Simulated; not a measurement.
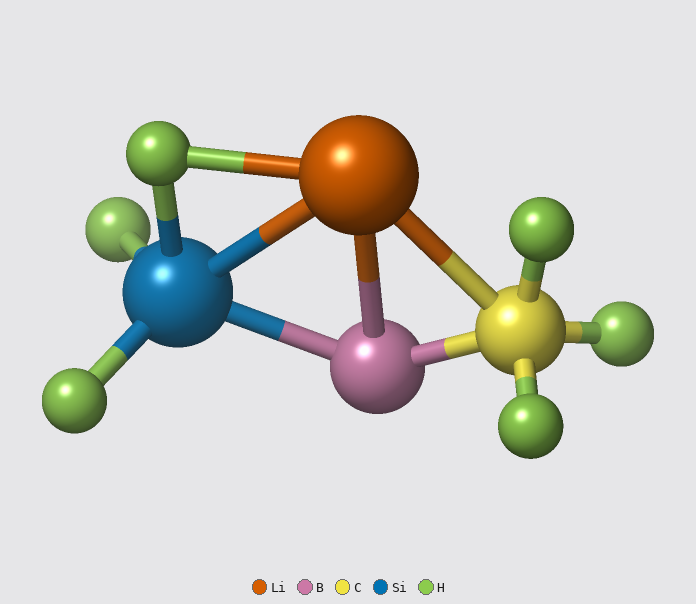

The computed structure is the end point of a PBE-D4/def2-SVP optimisation. No frequency run is at hand to confirm it as a minimum. Method: RKS PBE-D4/def2-SVP.

Question: What is the dispersion correction?

Answer: −16.0 kJ/mol.

Question: What is the dipole moment?

Answer: 3.55 D.

Time and hardware: the run behind this (10 atoms in its input) took 50 s (wall time) on 2 threads of Arm Neoverse V2. The host was shared, and the program was a development build.
